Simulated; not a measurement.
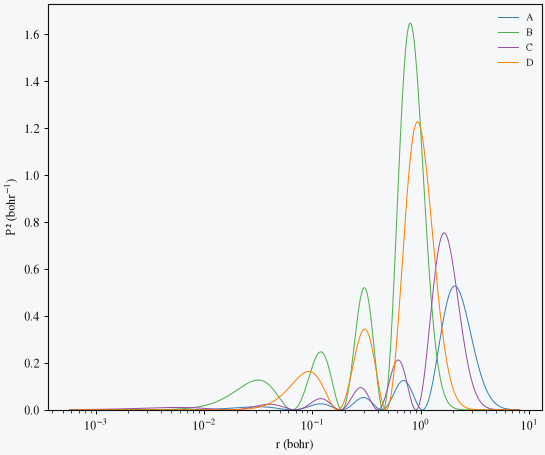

System: atomic radon (Rn), configuration [Xe] 4f14 5d10 6s2 6p6. Theory: scalar-relativistic Kohn-Sham, PBE, spin-polarised, spherical densities, finite nucleus (computed with the in-house radial solver).

```
Z 86
configuration [Rn]
relativity scalar-relativistic
functional pbe,pbe
spin polarised
nucleus finite rms 5.6915 fm
c 137.035999084
```

Launched within a batch that task.json describes:
```bash
python run_ks.py task.json out
```

The plot shows the radial probability densities P² of 6s, 5d, 6p and 5p.

Q: Which curve belongs to which orbital?

Answer: A is 6p; B is 5p; C is 6s; D is 5d. 5p: outer maximum at 0.801 bohr, ⟨r⟩ = 0.871 bohr, 3 nodes, eigenvalue −127.8 eV; 5d: outer maximum at 0.935 bohr, ⟨r⟩ = 1.08 bohr, 2 nodes, eigenvalue −46.3 eV; 6s: outer maximum at 1.65 bohr, ⟨r⟩ = 1.86 bohr, 5 nodes, eigenvalue −21.8 eV; 6p: outer maximum at 2.06 bohr, ⟨r⟩ = 2.48 bohr, 4 nodes, eigenvalue −7.72 eV.

The run behind this needed 0.32 s of wall time on one thread (processor not recorded).
